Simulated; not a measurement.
# C4H4NO (doublet): what the fields show

```xyz
10

C    -0.6245   -0.4489    1.8580
C     0.1137   -0.6105    0.6750
C     1.3143   -1.3342    0.6216
C     2.0545   -1.5049   -0.5304
N    -1.2472   -0.3096    2.8419
O     1.6441   -0.9661   -1.6958
H    -0.2801   -0.1452   -0.2343
H     1.7024   -1.7965    1.5332
H     2.9883   -2.0771   -0.5333
H     2.2731   -1.1797   -2.3957
```

Geometry: r2SCAN-D4/def2-SVP.

These are results of isolated molecule in a Gaussian basis; Kohn-Sham density functional theory, functional PBE0, not measurements.

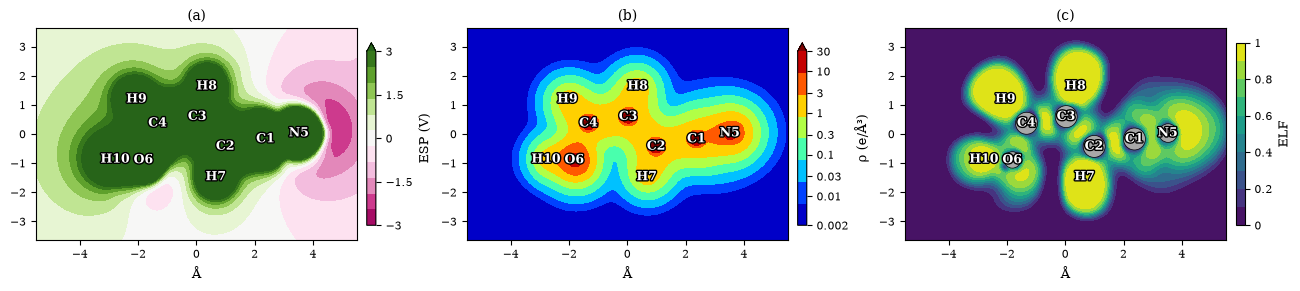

Figure 1. (a) electrostatic potential; (b) electron density; (c) electron localisation function on the molecular plane. Grey discs cover the atomic cores in the ELF map.

Read the bonding off the picture.

The plane passes through C, N, O and H nuclei.
C–N (1.17 Å): ρ at the midpoint is about 3.4 e/Å³; the ELF peaks at about 0.85 between the atoms; a multiple bond.
C–O (1.35 Å): ρ at the midpoint is about 2.4 e/Å³, with its minimum of 2 e/Å³ about 0.5 Å from C; the ELF peaks at about 0.90 between the atoms; a polar covalent bond.
C–C (1.38 Å): the density is about 2.1 e/Å³ at the midpoint; the ELF peaks at about 0.95 between the atoms, as expected for localised, covalent bonding.
O–H (0.97 Å): ρ at the midpoint is about 3.7 e/Å³; the ELF climbs to about 1 towards the hydrogen, as it does in any bond to H; an ordinary covalent bond to hydrogen.
C–H (1.09 Å): the density is about 2 e/Å³ at the midpoint; the ELF climbs to about 1 towards the hydrogen; an ordinary covalent bond to hydrogen.
The ELF also peaks beside O6 and N5, away from the bonds: non-bonding electrons, paired or unpaired.
In this plane, outside the dense part of the molecule, the potential is most negative (−2.4 V) near N5.

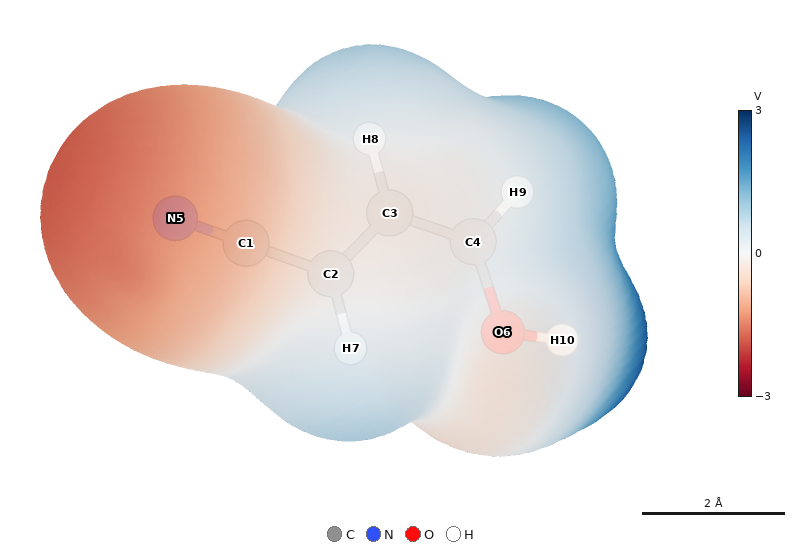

Figure 2. The molecular electrostatic potential painted on the density surface at 0.001 e/bohr³, seen at a tilt; the colour scale runs from red (negative) to blue (positive).

Where is the surface potential most negative and most positive?

The most negative region (about −1.8 V) lies over N5, the most positive (about +2.9 V) over H10. N5 is a likely acceptor of a hydrogen bond.

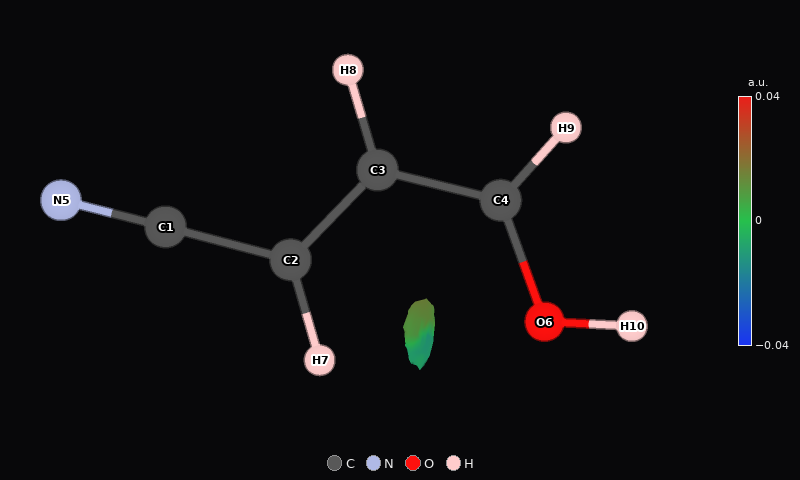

Figure 3. Non-covalent interaction (NCI) plot: the surface where the reduced density gradient is 0.6, for densities under 0.05 a.u., coloured by sign(λ₂)ρ; seen at a tilt.

Identify the weak interactions.

Near H7, O6 and C2: mostly steric crowding (olive to red).

Time and hardware: the run behind this (10 atoms in its input) took 22 s on 2 threads of Intel Xeon at 2.5 GHz (Skylake/Cascade Lake). Launch command: `dft run input.yaml --threads 2 --pin off --max-ram 4350MiB --events-out events.jsonl --progress --plain --runs-dir runs`. The host was shared with other jobs. The program was a development build.
